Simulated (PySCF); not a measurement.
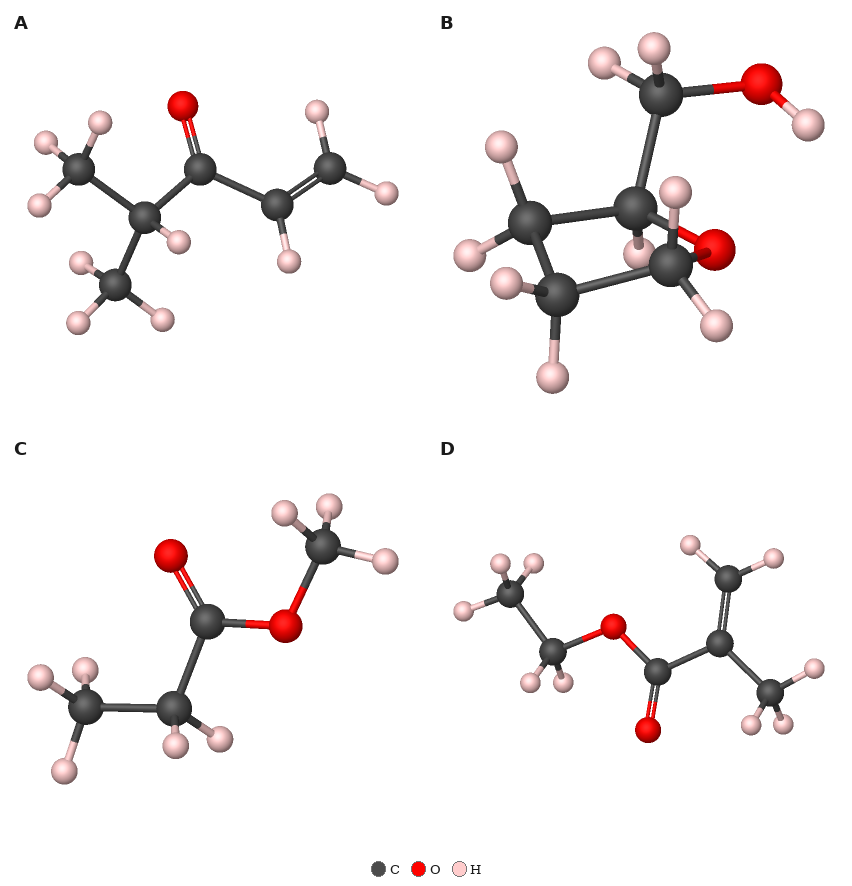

Source: calculation with PySCF.

Q: Match each picture to its SMILES.
(1) CCC(=O)OC
(2) C=CC(=O)C(C)C
(3) C=C(C)C(=O)OCC
(4) OC[C@@H]1CCCO1

A: A is (2), B is (4), C is (1), D is (3).

Timing: 4 timed runs behind this (inputs of 14 to 18 atoms) took 2.5 to 3.8 min of wall time each, on 2 threads of various AMD EPYC and Intel Xeon processors. The hosts were shared, so the times are rough.
